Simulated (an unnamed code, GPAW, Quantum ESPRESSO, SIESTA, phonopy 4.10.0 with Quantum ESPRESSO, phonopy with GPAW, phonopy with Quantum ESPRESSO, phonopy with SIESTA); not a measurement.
# Rb3SI (Pm-3m): modes at Γ in several programs

Wanted: relaxed cell and Γ modes of Rb3SI (Pm-3m), from more than one program.

Method: DFT PBE, plane waves, GBRV ultrasoft pseudopotentials (first level), in Quantum ESPRESSO 7.5.

The structure was built from a prototype and need not be the compound's stable phase.

## Step 1: Set-up

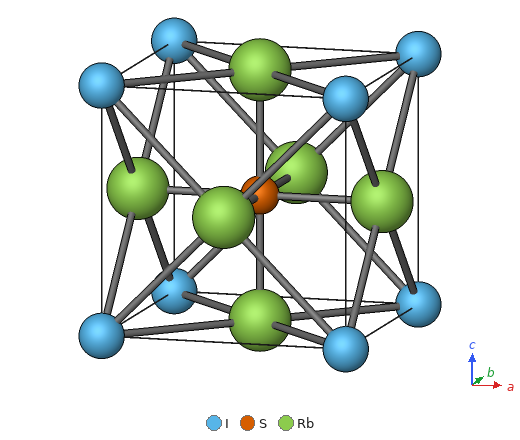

Start, viewed slightly off an axis; iodine blue, sulfur orange, rubidium green. Some periodic images of atoms are drawn too.

## Step 2: A probe with smearing

A cheap run with smearing and empty bands tells whether the crystal has a gap, which sets the smearing width and the k meshes later on.

This step: DFT PBE, scalar-relativistic, plane waves, PAW; PAW set soft_1 (unnamed code).

File input.yaml:

```yaml
crystal:
  lattice:
    - [6.384, 0.0, 0.0]
    - [0.0, 6.384, 0.0]
    - [0.0, 0.0, 6.384]
  atoms:
    - { symbol: I, position: [0.0, 0.0, 0.0] }
    - { symbol: S, position: [0.5, 0.5, 0.5] }
    - { symbol: Rb, position: [0.5, 0.5, 0.0] }
    - { symbol: Rb, position: [0.5, 0.0, 0.5] }
    - { symbol: Rb, position: [0.0, 0.5, 0.5] }
kpoints:
  mp_grid: { grid: [4, 4, 4] }
hamiltonian:
  xc: pbe
  pseudopotentials: { kind: paw, paw: { folder: soft_1 } }
scf:
  occupations: { method: gaussian, width: 0.1 }
output:
  forces: true
  stress: true
  eigenvalues: true
```

Started as:

```sh
> dft run input.yaml --threads 2 --pin off --max-ram 5120MiB --backend cpu --events-out ev --progress --plain --runs-dir out
```

Numbers of over 12 decimals in the logs are rounded to 6 here.

The log of the run:

```text
Engine: dft, aarch64-unknown-linux-gnu
Pseudopotentials: kind: paw
Pseudopotential: I, paw, valence charge 17, recommended cutoff 420 eV (normal), soft_1/I.paw
Pseudopotential: S, paw, valence charge 6, recommended cutoff 420 eV (normal), soft_1/S.paw
Pseudopotential: Rb, paw, valence charge 9, recommended cutoff 420 eV (normal), soft_1/Rb.paw
Functional definition: PBE
  parameter kappa = 0.804
  parameter beta = 0.066725
  exchange = pbe_x(kappa = kappa, mu = beta*pi^2/3)
  correlation = pbe_c(beta = beta)
Crystal: 5 atoms, lattice volume = 260.183 Å³
Basis set: ecut = 420 eV, 5041 PW (Γ), exchange–correlation on 90×90×90 points (8 copies of the dense FFT grid, shifted against one another)
Bands: 30, of which v1, the nominal top of the filled ones, is band 25 counted from 1 (24 counted from 0)
Symmetry: 48 space group operations
Space group: Pm-3m (ITA 221), of the structure as read, at distance tolerance 6.4e-5 Å
[...]
Σ components = -18222.889360   (vs F -18222.889360, Δ=0.00e0)
--- Forces (eV/Å), atoms counted from 1 ---
  atom   1  I     -0.00000000    -0.00000000    -0.00000000
  atom   2  S      0.00000000    -0.00000000     0.00000000
  atom   3  Rb    -0.00000000     0.00000000    -0.00000000
  atom   4  Rb    -0.00000000     0.00000000     0.00000000
  atom   5  Rb     0.00000000     0.00000000     0.00000000
  max |Σ_I F_I| component: 5.59e-30 eV/Å
--- Stress (GPa, compression-positive) ---
       -0.181705      -0.000000      -0.000000
        0.000000      -0.181705       0.000000
        0.000000       0.000000      -0.181705
  P = ⅓ Tr σ = -0.1817 GPa (-1.817 kbar)
--- Band table (eV; the first three rows and the last of 10) ---
  k-point 0: bands = [... 21 lower, 0.6106, 2.5977, 2.5977, 2.5977, 3.9140, 5.6033, 5.6033, 6.5612]
  k-point 1: bands = [... 21 lower, 0.6012, 2.1827, 2.5539, 2.5539, 4.4261, 5.8445, 5.8971, 6.7347]
  k-point 2: bands = [... 21 lower, 0.5918, 1.8428, 2.5126, 2.5126, 5.1850, 5.7234, 6.3621, 7.0454]
  k-point 9: bands = [... 21 lower, 0.5189, 1.7217, 1.7217, 1.7217, 6.2648, 6.2648, 6.2648, 6.4633]
[key lines of the parts left out:]
SCF converged after 10 iterations
Free energy (F): -18222.889360 eV
Fermi energy:    3.260006 eV
```

Run time: 2.9 s. Hardware: 2 threads of Arm Neoverse V1, shared host; peak memory 0.47 GiB.

Numbers from this step:

```yaml
pressure: -0.1817 GPa
gap_on_the_k_mesh: 1.316 eV
volume_per_atom: 52.04 Å³
```

A gap of 1.3 eV opens on this mesh, so the crystal is taken as an insulator; the start stands at -0.18 GPa.

## Step 3: Relaxing the cell, Quantum ESPRESSO PBE

A level has its own equilibrium cell, which is sought here; levels that aren't relaxed below take the first one's cell. Plane waves with GBRV ultrasoft potentials: the basis doesn't move with the atoms and converges with the cutoff.

This step: DFT PBE, plane waves, GBRV ultrasoft pseudopotentials (Quantum ESPRESSO 7.5).

File relax.py:

```python
import os
import numpy as np
from ase.io import read, write
from ase.calculators.espresso import Espresso, EspressoProfile
from ase.constraints import FixSymmetry
from ase.optimize import BFGS
from ase.filters import FrechetCellFilter

def calculator(label):
    return Espresso(profile=EspressoProfile(command='mpirun -n 2 pw.x -nk 2', pseudo_dir=os.path.abspath('pseudo')), directory=label,
                    pseudopotentials={'I': 'I.upf', 'S': 'S.upf', 'Rb': 'Rb.upf'}, kpts=(4, 4, 4),
                    input_data=dict(ecutwfc=54.0, ecutrho=324.0, occupations='smearing', smearing='gaussian', degauss=0.002, conv_thr=1e-10,
                                    mixing_beta=0.7, electron_maxstep=200, tprnfor=True, tstress=True))

atoms = read('POSCAR')
atoms.set_constraint(FixSymmetry(atoms, symprec=1e-3))
atoms.calc = calculator('relax')
opt = BFGS(FrechetCellFilter(atoms), trajectory='relax.traj')
if not opt.run(fmax=0.002, steps=80):
    raise RuntimeError('relaxation not converged')
print('cell', atoms.cell.cellpar().round(4), 'volume per atom', round(atoms.get_volume() / len(atoms), 4))
```

File POSCAR:

```
I  S  Rb
 1.0000000000000000
     6.3840000000000003    0.0000000000000000    0.0000000000000000
     0.0000000000000000    6.3840000000000003    0.0000000000000000
     0.0000000000000000    0.0000000000000000    6.3840000000000003
 I   S   Rb 
   1   1   3
Direct
  0.0000000000000000  0.0000000000000000  0.0000000000000000
  0.5000000000000000  0.5000000000000000  0.5000000000000000
  0.5000000000000000  0.5000000000000000  0.0000000000000000
  0.5000000000000000  0.0000000000000000  0.5000000000000000
  0.0000000000000000  0.5000000000000000  0.5000000000000000
```

Started as:

```sh
> python relax.py
```

The log of the run:

```text
[clock times left out]
Step          Energy          fmax
BFGS:    0    -3396.505679        0.062732
BFGS:    1    -3396.505844        0.060979
BFGS:    2    -3396.508578        0.000797
cell [ 6.3432  6.3432  6.3432 90.     90.     90.    ] volume per atom 51.0447
```

Step by step:

```csv
step,energy less that of the first step (eV),volume (Å³)
1,0.0000,260.18
2,-0.0002,260.04
3,-0.0029,255.22
```

```csv
"conventional cell, symmetrised",before,after,change
a (Å),6.384,6.343,-0.6 %
b (Å),6.384,6.343,-0.6 %
c (Å),6.384,6.343,-0.6 %
volume (Å³/atom),52.04,51.04,-1.9 %
```

Final coordinates:

```
I S Rb
1.0
     6.34318    0.00000    0.00000
     0.00000    6.34318    0.00000
     0.00000    0.00000    6.34318
I S Rb
1 1 3
Direct
  0.00000 0.00000 0.00000
  0.50000 0.50000 0.50000
  0.50000 0.50000 0.00000
  0.50000 0.00000 0.50000
  0.00000 0.50000 0.50000
```

Numbers from this step:

* volume per atom: 51.04 Å³

The cutoff is raised for this step, since the stress converges more slowly than the forces and a low one would shrink the cell.

## Step 4: Displaced cells, Quantum ESPRESSO PBE (own cell)

At the zone centre all cells move alike, so single atoms of the unit cell are moved, by 0.02 Å along the few directions that symmetry leaves unlike.

File forces.py:

```python
import os
import numpy as np
from ase.io import read, write
from ase.calculators.espresso import Espresso, EspressoProfile
from glob import glob

def calculator(label):
    return Espresso(profile=EspressoProfile(command='mpirun -n 2 pw.x -nk 2', pseudo_dir=os.path.abspath('pseudo')), directory=label,
                    pseudopotentials={'I': 'I.upf', 'S': 'S.upf', 'Rb': 'Rb.upf'}, kpts=(4, 4, 4),
                    input_data=dict(ecutwfc=40.0, ecutrho=240.0, occupations='smearing', smearing='gaussian', degauss=0.002, conv_thr=1e-10,
                                    mixing_beta=0.7, electron_maxstep=200, tprnfor=True, tstress=False))

forces = []
for name in sorted(glob('POSCAR-*')):
    atoms = read(name, format='vasp')
    atoms.calc = calculator(name.replace('POSCAR', 'disp'))
    forces.append(atoms.get_forces())
    print(name, 'energy', round(atoms.get_potential_energy(), 6), 'eV  largest force', round(float(abs(forces[-1]).max()), 5), 'eV/A', flush=True)
np.save('forces.npy', np.array(forces))
```

File POSCAR:

```
I  S  Rb
 1.0000000000000000
     6.3431790999999977    0.0000000000000000    0.0000000000000000
     0.0000000000000000    6.3431790999999977    0.0000000000000000
     0.0000000000000000    0.0000000000000000    6.3431790999999977
 I   S   Rb 
   1   1   3
Direct
  0.0000000000000000  0.0000000000000000  0.0000000000000000
  0.5000000000000000  0.5000000000000000  0.5000000000000000
  0.5000000000000000  0.5000000000000000  0.0000000000000000
  0.5000000000000000  0.0000000000000000  0.5000000000000000
  0.0000000000000000  0.5000000000000000  0.5000000000000000
```

File displace.py:

```python
import phonopy
from phonopy.interface.calculator import read_crystal_structure, write_supercells_with_displacements

cell, info = read_crystal_structure('POSCAR', interface_mode='vasp')
ph = phonopy.Phonopy(cell, supercell_matrix=[1, 1, 1], primitive_matrix='P')
ph.generate_displacements(distance=0.02)
write_supercells_with_displacements('vasp', ph.supercell, ph.supercells_with_displacements)
ph.save('phonopy_disp.yaml')
print(len(ph.supercells_with_displacements), 'displaced supercells of', len(ph.supercell), 'atoms')
```

Started as:

```sh
> python displace.py
> python forces.py
```

The log of the run:

```text
POSCAR-001 energy -3396.508278 eV  largest force 0.00489 eV/A
POSCAR-002 energy -3396.50773 eV  largest force 0.05358 eV/A
POSCAR-003 energy -3396.50794 eV  largest force 0.04615 eV/A
```

The largest force components lie between 0.0049 and 0.054 eV/Å; forces this small want a tight SCF. The forces are taken at 40 Ry, well under the cutoff of the relaxation, so they carry a larger basis error.

## Step 5: From forces to phonons, Quantum ESPRESSO PBE (own cell)

Forces over shifts give the constants, symmetry fills in the rest, and the drift of the forces is removed so that the acoustic modes vanish at Γ.

File phonons.py:

```python
import numpy as np
import phonopy

ph = phonopy.load('phonopy_disp.yaml', produce_fc=False, is_nac=False)
f = np.load('forces.npy')
ph.forces = f - f.mean(axis=1, keepdims=True)
ph.produce_force_constants()
ph.symmetrize_force_constants()
ph.run_qpoints([[0, 0, 0]])
print('THz', np.round(ph.qpoints.frequencies[0], 3))
ph.set_irreps([0, 0, 0], degeneracy_tolerance=0.05)
ph.show_irreps()
```

Started as:

```sh
> python phonons.py
```

The log of the run:

```text
THz [-0.764 -0.764 -0.764 -0.354 -0.354 -0.354 -0.     0.     0.     1.847
  1.847  1.847  5.217  5.217  5.217]

-------------------------------
  Irreducible representations
-------------------------------
q-point: [0. 0. 0.]
Point group: m-3m
Point group at q-point: m-3m

Original rotation matrices:

     1         2         3         4         5         6
 --------  --------  --------  --------  --------  --------
  1  0  0  -1  0  0   0 -1  0   0  1  0  -1  0  0   1  0  0
  0  1  0   0 -1  0   1  0  0  -1  0  0   0 -1  0   0  1  0
  0  0  1   0  0 -1   0  0  1   0  0 -1   0  0  1   0  0 -1

     7         8         9        10        11        12
 --------  --------  --------  --------  --------  --------
  0  1  0   0 -1  0   1  0  0  -1  0  0   0 -1  0   0  1  0
 -1  0  0   1  0  0   0 -1  0   0  1  0  -1  0  0   1  0  0
  0  0  1   0  0 -1   0  0 -1   0  0  1   0  0 -1   0  0  1

    13        14        15        16        17        18
 --------  --------  --------  --------  --------  --------
 -1  0  0   1  0  0   0  1  0   0 -1  0   0  0  1   0  0 -1
  0  1  0   0 -1  0   1  0  0  -1  0  0   1  0  0  -1  0  0
  0  0 -1   0  0  1   0  0 -1   0  0  1   0  1  0   0 -1  0

    19        20        21        22        23        24
 --------  --------  --------  --------  --------  --------
  0  0  1   0  0 -1   0  0  1   0  0 -1   0  0  1   0  0 -1
  0 -1  0   0  1  0  -1  0  0   1  0  0   0  1  0   0 -1  0
  1  0  0  -1  0  0   0 -1  0   0  1  0  -1  0  0   1  0  0

    25        26        27        28        29        30
 --------  --------  --------  --------  --------  --------
  0  0 -1   0  0  1   0  0 -1   0  0  1   0  0 -1   0  0  1
  1  0  0  -1  0  0   0 -1  0   0  1  0  -1  0  0   1  0  0
  0 -1  0   0  1  0  -1  0  0   1  0  0   0  1  0   0 -1  0

    31        32        33        34        35        36
 --------  --------  --------  --------  --------  --------
  0  0 -1   0  0  1   0  1  0   0 -1  0   1  0  0  -1  0  0
[...]
37        38        39        40        41        42
 --------  --------  --------  --------  --------  --------
[...]
43        44        45        46        47        48
 --------  --------  --------  --------  --------  --------
[...]
Transformation matrix:

 1.000  0.000  0.000
 0.000  1.000  0.000
 0.000  0.000  1.000

Rotation matrices after transformation matrix:

     E         i        C4        S4       C4^2       sgh
 --------  --------  --------  --------  --------  --------
[...]
C4        S4       C4^2       sgh       C2        sgd
 --------  --------  --------  --------  --------  --------
[...]
C4^2       sgh       C2        sgd       C3        S6
 --------  --------  --------  --------  --------  --------
[...]
C2        sgd       C3        S6        C4        S4
 --------  --------  --------  --------  --------  --------
[...]
C3        S6        C2        sgd       C3        S6
 --------  --------  --------  --------  --------  --------
[...]
C4        S4        C3        S6        C4        S4
 --------  --------  --------  --------  --------  --------
[...]
0  1  0   0 -1  0   0  0  1   0  0 -1   0  0  1   0  0 -1
  1  0  0  -1  0  0   1  0  0  -1  0  0   0 -1  0   0  1  0

    C3        S6        C2        sgd       C3        S6
 --------  --------  --------  --------  --------  --------
  0 -1  0   0  1  0  -1  0  0   1  0  0   0 -1  0   0  1  0
  0  0  1   0  0 -1   0  0  1   0  0 -1   0  0 -1   0  0  1
 -1  0  0   1  0  0   0  1  0   0 -1  0   1  0  0  -1  0  0

    C2        sgd       C3        S6        C4        S4
 --------  --------  --------  --------  --------  --------
 -1  0  0   1  0  0   0  1  0   0 -1  0   1  0  0  -1  0  0
  0  0 -1   0  0  1   0  0 -1   0  0  1   0  0 -1   0  0  1
  0 -1  0   0  1  0  -1  0  0   1  0  0   0  1  0   0 -1  0

Character table:

  1 (  -0.764): T1u
    ( 3,   0.0) ( 3, 180.0) ( 1,   0.0) ( 1, 180.0) ( 1, 180.0) ( 1,   0.0)
    ( 1,   0.0) ( 1, 180.0) ( 1, 180.0) ( 1,   0.0) ( 1, 180.0) ( 1,   0.0)
    ( 1, 180.0) ( 1,   0.0) ( 1, 180.0) ( 1,   0.0) ( 0,   0.0) ( 0,   0.0)
    ( 1, 180.0) ( 1,   0.0) ( 0,   0.0) ( 0,   0.0) ( 1,   0.0) ( 1, 180.0)
    ( 0,   0.0) ( 0,   0.0) ( 1, 180.0) ( 1,   0.0) ( 0,   0.0) ( 0,   0.0)
    ( 1,   0.0) ( 1, 180.0) ( 0,   0.0) ( 0,   0.0) ( 1,   0.0) ( 1, 180.0)
    ( 0,   0.0) ( 0,   0.0) ( 1, 180.0) ( 1,   0.0) ( 0,   0.0) ( 0,   0.0)
    ( 1, 180.0) ( 1,   0.0) ( 0,   0.0) ( 0,   0.0) ( 1,   0.0) ( 1, 180.0)

  4 (  -0.354): T2u
    ( 3,   0.0) ( 3, 180.0) ( 1, 180.0) ( 1,   0.0) ( 1, 180.0) ( 1,   0.0)
    ( 1, 180.0) ( 1,   0.0) ( 1, 180.0) ( 1,   0.0) ( 1,   0.0) ( 1, 180.0)
    ( 1, 180.0) ( 1,   0.0) ( 1,   0.0) ( 1, 180.0) ( 0,   0.0) ( 0,   0.0)
    ( 1,   0.0) ( 1, 180.0) ( 0,   0.0) ( 0,   0.0) ( 1, 180.0) ( 1,   0.0)
    ( 0,   0.0) ( 0,   0.0) ( 1,   0.0) ( 1, 180.0) ( 0,   0.0) ( 0,   0.0)
    ( 1, 180.0) ( 1,   0.0) ( 0,   0.0) ( 0,   0.0) ( 1, 180.0) ( 1,   0.0)
    ( 0,   0.0) ( 0,   0.0) ( 1,   0.0) ( 1, 180.0) ( 0,   0.0) ( 0,   0.0)
    ( 1,   0.0) ( 1, 180.0) ( 0,   0.0) ( 0,   0.0) ( 1, 180.0) ( 1,   0.0)

  7 (  -0.000): T1u
[...]
10 (   1.847): T1u
[...]
13 (   5.217): T1u
    ( 3,   0.0) ( 3, 180.0) ( 1,   0.0) ( 1, 180.0) ( 1, 180.0) ( 1,   0.0)
    ( 1,   0.0) ( 1, 180.0) ( 1, 180.0) ( 1,   0.0) ( 1, 180.0) ( 1,   0.0)
    ( 1, 180.0) ( 1,   0.0) ( 1, 180.0) ( 1,   0.0) ( 0,   0.0) ( 0,   0.0)
    ( 1, 180.0) ( 1,   0.0) ( 0,   0.0) ( 0,   0.0) ( 1,   0.0) ( 1, 180.0)
    ( 0,   0.0) ( 0,   0.0) ( 1, 180.0) ( 1,   0.0) ( 0,   0.0) ( 0,   0.0)
    ( 1,   0.0) ( 1, 180.0) ( 0,   0.0) ( 0,   0.0) ( 1,   0.0) ( 1, 180.0)
    ( 0,   0.0) ( 0,   0.0) ( 1, 180.0) ( 1,   0.0) ( 0,   0.0) ( 0,   0.0)
    ( 1, 180.0) ( 1,   0.0) ( 0,   0.0) ( 0,   0.0) ( 1,   0.0) ( 1, 180.0)
```

Worked out from the results:

```yaml
highest_optical_zone_centre_mode_no_lo_to_term: 174.0 cm⁻¹
lowest_optical_zone_centre_mode: -25.47 cm⁻¹
```

No LO-TO term; unit eigenvectors of the mass-weighted matrix. Modes at Γ, with each element's share of the kinetic energy (negative means imaginary):

```csv
mode,frequency (cm⁻¹),symmetry,I %,S %,Rb %
1,-25.5,T1u,60,0,40
2,-25.5,T1u,60,0,40
3,-25.5,T1u,60,0,40
4,-11.8,T2u,0,0,100
5,-11.8,T2u,0,0,100
6,-11.8,T2u,0,0,100
7,0.0,T1u,31,8,62
8,0.0,T1u,31,8,62
9,0.0,T1u,31,8,62
10,61.6,T1u,9,20,70
11,61.6,T1u,9,20,70
12,61.6,T1u,9,20,70
13,174.0,T1u,0,72,28
14,174.0,T1u,0,72,28
15,174.0,T1u,0,72,28
```

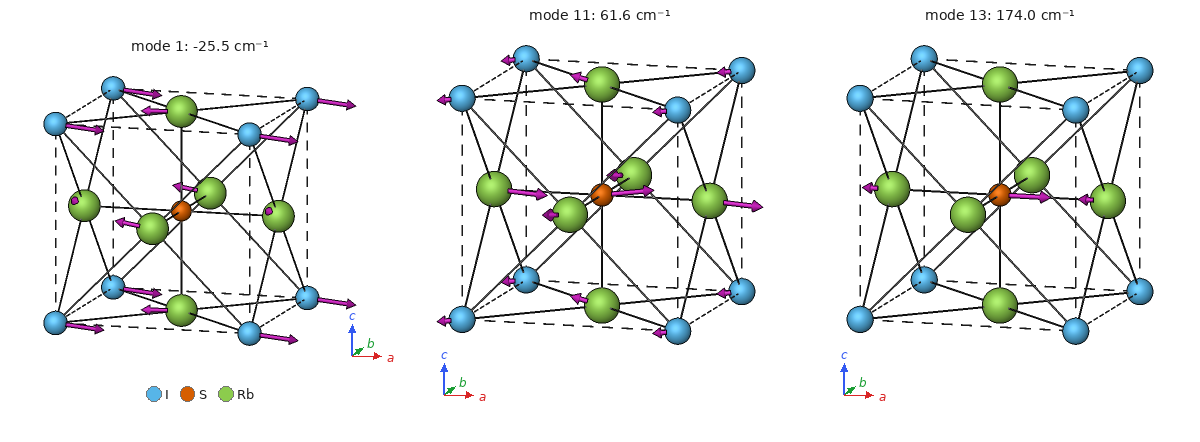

Displacement patterns of modes 1, 11 and 13 at Γ; arrows are exaggerated. Some periodic images of atoms are drawn too.

The lowest optical mode at Γ is imaginary, 25i cm⁻¹.

## Step 6: Relaxing the cell, GPAW PBE

A level has its own equilibrium cell, which is sought here; levels that aren't relaxed below take the first one's cell. Plane waves don't move with the atoms and converge with the cutoff; the PAW setups add fixed atomic parts.

This step: DFT PBE, scalar-relativistic, plane waves, GPAW PAW setups (GPAW 26.7.0).

File relax.py:

```python
import os
import numpy as np
from ase.io import read, write
from gpaw import GPAW, PW, FermiDirac
from ase.constraints import FixSymmetry
from ase.optimize import BFGS
from ase.filters import FrechetCellFilter

def calculator(label):
    return GPAW(mode=PW(650), xc='PBE', kpts={'size': (4, 4, 4), 'gamma': True}, occupations=FermiDirac(0.01),
                convergence={'forces': 1e-4, 'density': 1e-7}, maxiter=200, txt=label + '.txt')

atoms = read('POSCAR')
atoms.set_constraint(FixSymmetry(atoms, symprec=1e-3))
atoms.calc = calculator('relax')
opt = BFGS(FrechetCellFilter(atoms), trajectory='relax.traj')
if not opt.run(fmax=0.002, steps=80):
    raise RuntimeError('relaxation not converged')
print('cell', atoms.cell.cellpar().round(4), 'volume per atom', round(atoms.get_volume() / len(atoms), 4))
```

POSCAR is that of step 4.

Started as:

```sh
> mpirun -n 2 gpaw python relax.py
```

The log of the run:

```text
[clock times left out]
Step          Energy          fmax
BFGS:    0      -14.030623        0.003086
BFGS:    1      -14.030623        0.002995
BFGS:    2      -14.030630        0.000029
cell [ 6.3451  6.3451  6.3451 90.     90.     90.    ] volume per atom 51.0906
cell [ 6.3451  6.3451  6.3451 90.     90.     90.    ] volume per atom 51.0906
```

Little changed from the start: no atom moved by 0.005 Å and no cell edge by 0.1 %.

Worked out from the results:

```yaml
volume_per_atom: 51.09 Å³
```

Its volume is 0.1 % above that of the first level. The cutoff is raised for this step, since the stress converges more slowly than the forces and a low one would shrink the cell.

## Step 7: Forces on displaced atoms, GPAW PBE (own cell)

File forces.py:

```python
import os
import numpy as np
from ase.io import read, write
from gpaw import GPAW, PW, FermiDirac
from glob import glob
from ase.parallel import parprint, world

def calculator(label):
    return GPAW(mode=PW(500), xc='PBE', kpts={'size': (4, 4, 4), 'gamma': True}, occupations=FermiDirac(0.01),
                convergence={'forces': 1e-4, 'density': 1e-7}, maxiter=200, txt=label + '.txt')

forces = []
for name in sorted(glob('POSCAR-*')):
    atoms = read(name, format='vasp')
    atoms.calc = calculator(name.replace('POSCAR', 'disp'))
    forces.append(atoms.get_forces())
    parprint(name, 'energy', round(atoms.get_potential_energy(), 6), 'eV  largest force', round(float(abs(forces[-1]).max()), 5), 'eV/A', flush=True)
if world.rank == 0:
    np.save('forces.npy', np.array(forces))
```

File POSCAR:

```
I  S  Rb
 1.0000000000000000
     6.3450799000000000    0.0000000000000000    0.0000000000000000
     0.0000000000000000    6.3450799000000000    0.0000000000000000
     0.0000000000000000    0.0000000000000000    6.3450799000000000
 I   S   Rb 
   1   1   3
Direct
  0.0000000000000000  0.0000000000000000  0.0000000000000000
  0.5000000000000000  0.5000000000000000  0.5000000000000000
  0.5000000000000000  0.5000000000000000  0.0000000000000000
  0.5000000000000000  0.0000000000000000  0.5000000000000000
  0.0000000000000000  0.5000000000000000  0.5000000000000000
```

displace.py is that of step 4.

Started as:

```sh
> python displace.py
> mpirun -n 2 gpaw python forces.py
```

The log of the run:

```text
POSCAR-001 energy -14.020492 eV  largest force 0.00504 eV/A
POSCAR-002 energy -14.019969 eV  largest force 0.05246 eV/A
POSCAR-003 energy -14.020159 eV  largest force 0.04659 eV/A
```

Numbers from this step:

```yaml
net_force_left_over_by_displaced_cell: 0, 0, 1.00e-5 eV/Å
```

The largest force components lie between 0.0050 and 0.052 eV/Å.

[end of part 1 of 3]

[Host names and launcher messages were left out of these logs when they were recorded.]

[Logs are printed without paths, hosts, clocks, repeated set-up lines and the standing remarks that a program may print on its own settings, such as how far it seeks lower states.]

[Hosts, paths, dates, database ids (printed as entryN), source tags and the programs' standing remarks are cut or masked in the printed files.]
